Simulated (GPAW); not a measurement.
**SbAs (buckled honeycomb monolayer): G0W0 on several meshes in GPAW**

Aim: the GW shift of SbAs (buckled honeycomb monolayer) against the k mesh.

Method: PBE and many-body steps on it, plane waves, in GPAW 26.7.0.

**1. Starting point**

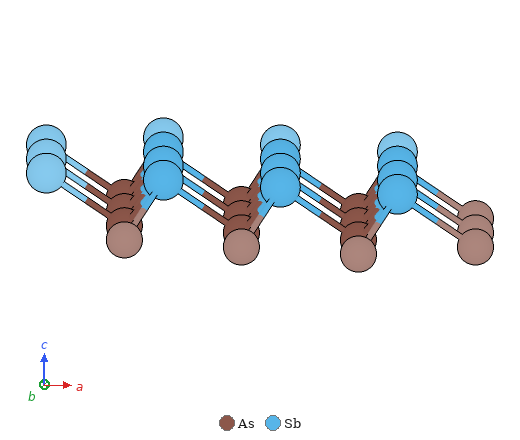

The starting structure, seen nearly edge on (arsenic brown, antimony blue). 3×3×1 cells are drawn. Some periodic images of atoms are drawn too.

The cell holds 2 atoms: 1 As and 1 Sb. Cell: a = 3.859 Å, b = 3.859 Å, c = 12.400 Å, α = 90.0°, β = 90.0°, γ = 120.0°. Vacuum lies along c.

Coordinates:

```cif
data_structure
_symmetry_space_group_name_H-M 'P 1'
_symmetry_Int_Tables_number 1
_cell_length_a 3.8594
_cell_length_b 3.8594
_cell_length_c 12.4000
_cell_angle_alpha 90.000
_cell_angle_beta 90.000
_cell_angle_gamma 120.000
_cell_volume 159.95
loop_
_atom_site_label
_atom_site_type_symbol
_atom_site_fract_x
_atom_site_fract_y
_atom_site_fract_z
_atom_site_occupancy
As1 As 0.33333 0.66667 0.43903 1
Sb2 Sb 0.66667 0.33333 0.56096 1
```

The structure was relaxed with PBE. The runs that relaxed it are not among those shown. Spin-orbit coupling is left out unless a step names it.

**2. Empty states on the mesh, 6×6×1 mesh, 269 bands**

This step: GPAW 26.7.0; DFT, PBE, plane waves, PAW.

The sums over transitions need many empty states on a uniform mesh; this step solves for them.

The input, run.py:

```python
import json
import numpy as np
from gpaw.mpi import world
from gpaw import GPAW

calc = GPAW('gs.gpw').fixed_density(kpts={'size': (6, 6, 1), 'gamma': True},
    parallel={'domain': 1, 'band': 1},
    txt='nscf.txt')
calc.diagonalize_full_hamiltonian(nbands=269)
calc.write('full.gpw', mode='all')
res = {}
kpts = calc.get_ibz_k_points()
res['kpts'] = kpts
res['eigenvalues'] = [calc.get_eigenvalues(kpt=k) for k in range(len(kpts))]
res['n_electrons'] = calc.get_number_of_electrons()

if world.rank == 0:
    with open('result.json', 'w') as f:
        json.dump(res, f, default=lambda x: x.tolist())
```

Run with:

```console
$ mpirun -n 4 gpaw python run.py
```

Numbers of over 12 decimals in the logs are rounded to 6 here.

What it wrote:

```text
Diagonalizing LCAO Hamiltonian
Converting LCAO to pw mode
convergence criteria:
- Maximum integral of absolute [eigenst]ate change: 4e-08 eV^2 / valence electron
maximum number of iterations: 100

SCF iterations
|iter     |     time |      energy | eigst |  dens |
|iter:   1|  |             | +1.63 |       |
|iter:   2|  |             | +0.32 |       |
|iter:   3|  |             | -0.53 |       |
[...]
|iter:  11|  |             | -6.47 |       |
|iter:  12|  |             | -7.16 |       |
|iter:  13|  |             | -7.78c|       |
SCF steps: 13
  __  _  _
 | _ |_)|_||  |
 |__||  | ||/\| - 26.7.0

Input parameters:
  mode=PW(ecut=450.000000),
  convergence={'density': 1e-06, 'bands': -3},
  gpts=array([20, 20, 63]),
  kpts=MonkhorstPack(size=(6, 6, 1), gamma=True),
  maxiter=100,
  nbands=17,
  occupations=Occupations(name='fermi-dirac', width=0.001, fixmagmom=False),
  parallel={'domain': 1, 'band': 1},
  xc=XC(name='PBE')
Matrix size: 3523x3523
# Writing to full.gpw (mode='all')
  [... matrices ...]

timing:  # [seconds]
  Total: 75.531  # ━━━━━━━━━━━━━━━━━━━━━━━━━━━━━━━━━━━━━━━━━━━━━━━━━━━━━━━━━━
```

Elapsed: 80 s, on 4 MPI ranks of Arm Neoverse V1, shared host; peak memory 4.1 GiB; 5.3 min of CPU time.

This step gave:

| Property | Result |
| --- | --- |
| gap | 1.491 eV |
| k of the valence top | 0, 0, 0 |
| k of the conduction bottom | 0.3333, 0, 0 |
| least direct gap | 1.745 eV |
| k points computed | 7 |
| lowest point of the top converged band, above the valence top | 78.2224 eV |

On this mesh the gap is 1.491 eV.

**3. 6×6×1**

G0W0 replaces the xc potential by the self-energy, built once from these orbitals. Only a window of levels is corrected, while the sums run over the empty bands that the input names.

This step: G0W0 on PBE, plane waves, PAW.

The input, run.py:

```python
import json
import numpy as np
from gpaw.mpi import world
from gpaw.response.g0w0 import G0W0

gw = G0W0('full.gpw',
    filename='gw',
    kpts=[0, 3],
    bands=(8, 12),
    ecut=24,
    nbands=42,
    truncation='2D',
    integrate_gamma='sphere',
    q0_correction=True,
    frequencies={'type': 'nonlinear', 'domega0': 0.15, 'omega2': 15.0},
    eta=0.1,
    nblocksmax=True)
gw.calculate()
res = {mode: {k: v for k, v in r.items() if k != 'sigma_eskwn'}
       for mode, r in gw.all_results.items()}

if world.rank == 0:
    with open('result.json', 'w') as f:
        json.dump(res, f, default=lambda x: x.tolist())
```

Run with:

```console
$ mpirun -n 4 gpaw python run.py
```

What it wrote:

```text
Using integrator: PointIntegrator
NonLinearFrequencyDescriptor(from 0.000 to 49.146 eV, 140 points)
Nonperiodic BCs:  [False False  True]
Using integrator: PointIntegrator
NonLinearFrequencyDescriptor(from 0.000 to 49.146 eV, 140 points)
Nonperiodic BCs:  [False False  True]
Applying analytical 2D correction to W:
    Evaluating Gamma point contribution to W on a 21x21x1 grid
  ___  _ _ _
 |   || | | |
 | | || | | |
 |__ ||_____|
 |___|

BZ k-points: Symmetries present (total): 6

  [... matrices ...]
36 k-points: 6 x 6 x 1 Monkhorst-Pack grid + [1/12,1/12,0.000000]
7 k-points in the irreducible part of the Brillouin zone
       k-points in crystal coordinates                weights
   0:     0.00000000    0.00000000    0.00000000          1/36
   1:     0.16666667    0.00000000    0.00000000          6/36
   2:     0.33333333   -0.16666667    0.00000000          6/36
   3:     0.33333333    0.00000000    0.00000000          6/36
   4:     0.33333333    0.33333333    0.00000000          2/36
   5:     0.50000000    0.33333333    0.00000000         12/36
   6:     0.50000000    0.50000000    0.00000000          3/36

Distributing spins, k-points and bands (1 x 2 x 4) over 1 process
Number of blocks: 4

Quasi particle states:
k-points (IBZ indices): [0, 3]
Band range: (8, 12)
  [... matrices ...]
Computational parameters:
Plane wave cut-off: 24 eV
Number of bands: 42
Coulomb cutoff: 2D
Broadening: 0.1 eV

fxc modes: GW
Kernel: RPA
Using full-frequency real axis integration
Summing all q:

Calculating screened Coulomb potential
2D Coulomb truncation
NonLinearFrequencyDescriptor(from 0.000 to 49.146 eV, 140 points)
Removing empty qpoint cache files...

Calculating chi0 body with:
    Ground state adapter containing:
    Number of spins: 1
    Number of kpoints: 36
    Number of irreducible kpoints: 7
    Number of completely occupied states: 10
    Number of partially occupied states: 10
    Occupied states memory: 3.84521484375 M / cpu

    Linear response parametrization:
    q_c: [1.3877787807814457e-17, 1.3877787807814457e-17, 0.0]
    Number of frequency points: 140
    Planewave cutoff: 24.0
    Number of bands: 42
    Number of planewaves: 51
    Broadening (eta): 0.1
    comm.size: 4
    kncomm.size: 1
    blockcomm.size: 4

    Memory estimate of potentially large arrays:
        chi0_wGG: 1.389084 M / cpu
Integrating chi0 body.

Symmetries of q_c:
    Direct symmetries (Uq -> q): 6
    Indirect symmetries (TUq -> q): 6
In total 12 allowed symmetries.

  [... matrices ...]
7 groups of equivalent kpoints. 80.555556% reduction.

Integral kind: spectral function
Integrating chi0 head and wings.

Symmetries of q_c:
    Direct symmetries (Uq -> q): 6
    Indirect symmetries (TUq -> q): 6
In total 12 allowed symmetries.

  [... matrices ...]
7 groups of equivalent kpoints. 80.555556% reduction.

Integral kind: spectral function wings

Calculating chi0 body with:
    Ground state adapter containing:
    Number of spins: 1
    Number of kpoints: 36
    Number of irreducible kpoints: 7
    Number of completely occupied states: 10
    Number of partially occupied states: 10
[... the further q-points ...]

Results:
f:      Occupation numbers
eps:     KS-eigenvalues [eV]
vxc:     KS vxc [eV]
exx:     Exact exchange [eV]
sigma:   Self-energies [eV]
dsigma:  Self-energy derivatives
Z:       Renormalization factors
qp:      QP-energies [eV]

k-point 0 (0): (0.000, 0.000, 0.000)                GW
band       f     eps     vxc     exx   sigma  dsigma       Z      qp
                                                                   GW
   8   1.000  -1.532 -14.326 -15.514   1.436  -0.352   0.739  -1.349
   9   1.000  -1.532 -14.326 -15.514   1.436  -0.352   0.739  -1.349
  10   0.000   0.213 -12.950  -9.194  -2.175  -0.326   0.754   1.405
  11   0.000   1.790 -13.476  -9.219  -2.435  -0.390   0.720   3.102

k-point 1 (3): (0.333, 0.000, 0.000)                GW
band       f     eps     vxc     exx   sigma  dsigma       Z      qp
                                                                   GW
   8   1.000  -2.877 -13.516 -15.352   1.846  -0.369   0.730  -2.869
   9   1.000  -2.258 -12.713 -14.467   1.637  -0.383   0.723  -2.343
  10   0.000  -0.041 -11.168  -7.898  -2.045  -0.332   0.751   0.879
  11   0.000   1.977 -11.029  -6.981  -2.676  -0.369   0.730   2.979
```

Elapsed: 17 s, on 4 MPI ranks; peak memory 1.5 GiB.

Numbers from this step:

| Quantity | Value |
| --- | --- |
| G0W0 gap on the points computed | 2.228 eV |
| least direct G0W0 gap on the computed points | 2.754 eV |
| Z at the valence top | 0.7394 |
| Z at the conduction bottom | 0.7506 |
| starting gap on the mesh | 1.491 eV |
| k of the valence top | 0, 0, 0 |
| k of the conduction bottom | 0.3333, 0, 0 |

The gap on the mesh goes from 1.49 eV to 2.23 eV, a correction of +0.74 eV.

**4. Empty states on the mesh, 9×9×1 mesh, 52 bands**

This step: DFT, PBE, plane waves, PAW.

The input, run.py:

```python
import json
import numpy as np
from gpaw.mpi import world
from gpaw import GPAW

calc = GPAW('gs.gpw').fixed_density(kpts={'size': (9, 9, 1), 'gamma': True},
    nbands=60,
    convergence={'bands': 52},
    txt='nscf.txt')
calc.write('full.gpw', mode='all')
res = {}
kpts = calc.get_ibz_k_points()
res['kpts'] = kpts
res['eigenvalues'] = [calc.get_eigenvalues(kpt=k) for k in range(len(kpts))]
res['n_electrons'] = calc.get_number_of_electrons()

if world.rank == 0:
    with open('result.json', 'w') as f:
        json.dump(res, f, default=lambda x: x.tolist())
```

Run with:

```console
$ mpirun -n 4 gpaw python run.py
```

What it wrote:

```text
Diagonalizing LCAO Hamiltonian
Converting LCAO to pw mode
convergence criteria:
- Maximum integral of absolute [eigenst]ate change: 4e-08 eV^2 / valence electron
maximum number of iterations: 100

SCF iterations
|iter     |     time |      energy | eigst |  dens |
|iter:   1|  |             | +3.77 |       |
|iter:   2|  |             | +2.44 |       |
|iter:   3|  |             | +1.54 |       |
[...]
|iter:  12|  |             | -6.77 |       |
|iter:  13|  |             | -7.23 |       |
|iter:  14|  |             | -7.76c|       |
SCF steps: 14
  __  _  _
 | _ |_)|_||  |
 |__||  | ||/\| - 26.7.0

Input parameters:
  mode=PW(ecut=450.000000),
  convergence={'bands': 52},
  gpts=array([20, 20, 63]),
  kpts=MonkhorstPack(size=(9, 9, 1), gamma=True),
  maxiter=100,
  nbands=60,
  occupations=Occupations(name='fermi-dirac', width=0.001, fixmagmom=False),
  parallel={},
  xc=XC(name='PBE')
# Writing to full.gpw (mode='all')
  [... matrices ...]

timing:  # [seconds]
  Total: 0.041  # ━━━━━━━━━━━━━━━━━━━━━━━━━━━━━━━━━━━━━━━━━━━━━━━━━━━━━━━━━━━
```

Wall time 16 s (4 MPI ranks); peak memory 0.81 GiB; 62 s of CPU time.

Numbers from this step:

```
gap                                                           : 1.491 eV
k of the valence top                                          : 0, 0, 0
k of the conduction bottom                                    : 0.3333, 0, 0
least direct gap                                              : 1.745 eV
k points computed                                             : 12
lowest point of the top converged band, above the valence top : 22.53 eV
```

On this mesh the gap is 1.491 eV.

**5. 9×9×1**

This step: G0W0 on PBE, plane waves, PAW.

The input, run.py:

```python
import json
import numpy as np
from gpaw.mpi import world
from gpaw.response.g0w0 import G0W0

gw = G0W0('full.gpw',
    filename='gw',
    kpts=[0, 5],
    bands=(8, 12),
    ecut=24,
    nbands=42,
    truncation='2D',
    integrate_gamma='sphere',
    q0_correction=True,
    frequencies={'type': 'nonlinear', 'domega0': 0.15, 'omega2': 15.0},
    eta=0.1,
    nblocksmax=True)
gw.calculate()
res = {mode: {k: v for k, v in r.items() if k != 'sigma_eskwn'}
       for mode, r in gw.all_results.items()}

if world.rank == 0:
    with open('result.json', 'w') as f:
        json.dump(res, f, default=lambda x: x.tolist())
```

Run with:

```console
$ mpirun -n 4 gpaw python run.py
```

What it wrote:

```text
Using integrator: PointIntegrator
NonLinearFrequencyDescriptor(from 0.000 to 49.988 eV, 141 points)
Nonperiodic BCs:  [False False  True]
Using integrator: PointIntegrator
NonLinearFrequencyDescriptor(from 0.000 to 49.988 eV, 141 points)
Nonperiodic BCs:  [False False  True]
Applying analytical 2D correction to W:
    Evaluating Gamma point contribution to W on a 13x13x1 grid
  ___  _ _ _
 |   || | | |
 | | || | | |
 |__ ||_____|
 |___|

BZ k-points: Symmetries present (total): 6

  [... matrices ...]
81 k-points: 9 x 9 x 1 Monkhorst-Pack grid
12 k-points in the irreducible part of the Brillouin zone
       k-points in crystal coordinates                weights
   0:     0.00000000    0.00000000    0.00000000          1/81
   1:     0.11111111    0.00000000    0.00000000          6/81
   2:     0.22222222   -0.11111111    0.00000000          6/81
[...]
9:     0.44444444    0.00000000    0.00000000          6/81
          ...
  11:     0.44444444    0.44444444    0.00000000          6/81

Distributing spins, k-points and bands (1 x 2 x 4) over 1 process
Number of blocks: 4

Quasi particle states:
k-points (IBZ indices): [0, 5]
Band range: (8, 12)
  [... matrices ...]
Computational parameters:
Plane wave cut-off: 24 eV
Number of bands: 42
Coulomb cutoff: 2D
Broadening: 0.1 eV

fxc modes: GW
Kernel: RPA
Using full-frequency real axis integration
Summing all q:

Calculating screened Coulomb potential
2D Coulomb truncation
NonLinearFrequencyDescriptor(from 0.000 to 49.988 eV, 141 points)
Removing empty qpoint cache files...

Calculating chi0 body with:
    Ground state adapter containing:
    Number of spins: 1
    Number of kpoints: 81
    Number of irreducible kpoints: 12
    Number of completely occupied states: 10
[...]
q_c: [0.0, 0.0, 0.0]
    Number of frequency points: 141
    Planewave cutoff: 24.0
    Number of bands: 42
    Number of planewaves: 51
    Broadening (eta): 0.1
    comm.size: 4
    kncomm.size: 1
    blockcomm.size: 4

    Memory estimate of potentially large arrays:
        chi0_wGG: 1.399006 M / cpu
Integrating chi0 body.

Symmetries of q_c:
    Direct symmetries (Uq -> q): 6
    Indirect symmetries (TUq -> q): 6
In total 12 allowed symmetries.

  [... matrices ...]
12 groups of equivalent kpoints. 85.185185% reduction.

Integral kind: spectral function
Integrating chi0 head and wings.

Symmetries of q_c:
    Direct symmetries (Uq -> q): 6
    Indirect symmetries (TUq -> q): 6
In total 12 allowed symmetries.

  [... matrices ...]
12 groups of equivalent kpoints. 85.185185% reduction.

Integral kind: spectral function wings

Calculating chi0 body with:
    Ground state adapter containing:
    Number of spins: 1
    Number of kpoints: 81
    Number of irreducible kpoints: 12
    Number of completely occupied states: 10
    Number of partially occupied states: 10
    Occupied states memory: 3.84521484375 M / cpu

[... the further q-points ...]

Results:
f:      Occupation numbers
eps:     KS-eigenvalues [eV]
vxc:     KS vxc [eV]
exx:     Exact exchange [eV]
sigma:   Self-energies [eV]
dsigma:  Self-energy derivatives
Z:       Renormalization factors
qp:      QP-energies [eV]

k-point 0 (0): (0.000, 0.000, 0.000)                GW
band       f     eps     vxc     exx   sigma  dsigma       Z      qp
                                                                   GW
   8   1.000  -1.532 -14.326 -15.405   1.358  -0.336   0.749  -1.323
   9   1.000  -1.532 -14.326 -15.405   1.358  -0.336   0.749  -1.323
  10   0.000   0.213 -12.950  -9.328  -2.059  -0.302   0.768   1.413
[...]
k-point 1 (5): (0.333, 0.000, 0.000)                GW
band       f     eps     vxc     exx   sigma  dsigma       Z      qp
                                                                   GW
[...]
10   0.000  -0.041 -11.168  -7.937  -2.003  -0.321   0.757   0.888
  11   0.000   1.977 -11.029  -6.995  -2.665  -0.365   0.733   2.980
```

Elapsed: 41 s, on 4 MPI ranks; peak memory 1.8 GiB; 2.7 min of CPU time.

Numbers from this step:

- G0W0 gap on the points computed: 2.211 eV
- least direct G0W0 gap on the computed points: 2.737 eV
- Z at the valence top: 0.7487
- Z at the conduction bottom: 0.7569
- starting gap on the mesh: 1.491 eV
- k of the valence top: 0, 0, 0
- k of the conduction bottom: 0.3333, 0, 0

Against G0W0 in GPAW (6×6×1 mesh, 42 bands, screening to 24 eV, full frequency, Hilbert transform), the gap moves by −0.017 eV.

**6. The runs together**

Times are wall times on 4 MPI ranks of Arm Neoverse V1, shared host, good to a factor of about two.

```tsv
run	mesh	bands	screening cutoff (eV)	DFT gap (eV)	gap on the mesh (eV)	direct (eV)	time
6×6×1	6×6×1	42	24	1.491	2.228	2.754	17 s
9×9×1	9×9×1	42	24	1.491	2.211	2.737	41 s
```

**7. Results**

```
6×6×1        : 2.228 eV
9×9×1        : 2.211 eV
known limits : not at the basis limit; no spin-orbit coupling
```

9×9×1: −0.017 eV against 6×6×1. Bands and cutoff are finite, so the gap is not at the basis limit. The miss can reach some tenths of an eV and take either sign; the mesh is an error of its own. These stock PAW sets were not made for GW; the filled d or f shell of As lies in the frozen core, which bears on start and correction. In the G0W0 runs levels were corrected at 2 k points alone, so a gap called «on the mesh» is the least over those, and an edge elsewhere would be missed. Mesh or cutoff lie under what a gap needs, so these runs test behaviour and cost; their gaps are not to be quoted. The many-body steps are scalar-relativistic: spin-orbit coupling is not in them.

[Paths, hosts, dates, memory and timing lines, banners, echoed tables and standing remarks are left out of the program output.]

[Logs are printed without paths, hosts, clocks, repeated set-up lines and the standing remarks that a program may print on its own settings, such as how far it seeks lower states.]

[Runs of the session that timed out or met a known fault of the program may be left out.]

[Hosts, paths, dates, database ids (printed as entryN), source tags and the programs' standing remarks are cut or masked in the printed files.]
